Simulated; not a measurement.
# States layer by layer in La/W(100)

The density of states of La/W(100), projected onto the atoms of each layer (PBE, 6 × 6 k-points in the plane). Symbols along the top name the layers, the dashed line is the Fermi level. The brightest or darkest 1 % of values share one colour.

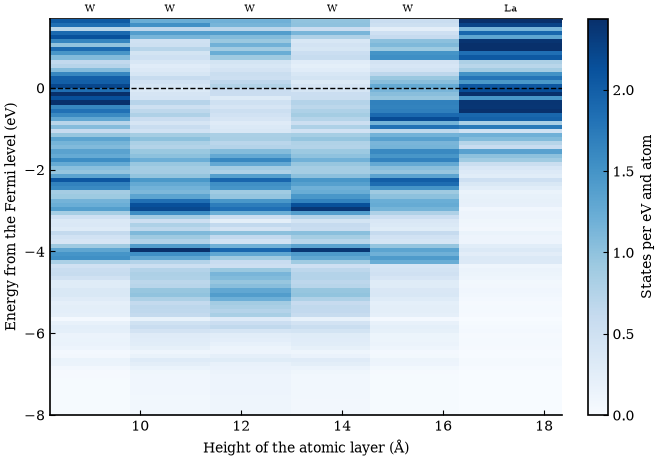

Within 1 eV of the Fermi level the La layer at 17.3 Å has the most states, 1.78 per eV and atom, and the W layer at 10.6 Å the fewest, 0.50. There is one La atom to 20.0 Å² of surface. La sits on the upper face alone, in hollows; whether it would rather sit elsewhere isn't told here. The lower face is bare. Only some of the empty bands were computed, so the map stops below the last of them and may lack states near its top. Spin–orbit coupling is left out.

Measured cost: 4.5 min on 4 threads of Intel Xeon 6975P-C (Granite Rapids), shared host (relaxation of atoms and DOS, PBE, LaW10, 22 atoms, k-mesh 6×6×1, cutoff 420 eV).
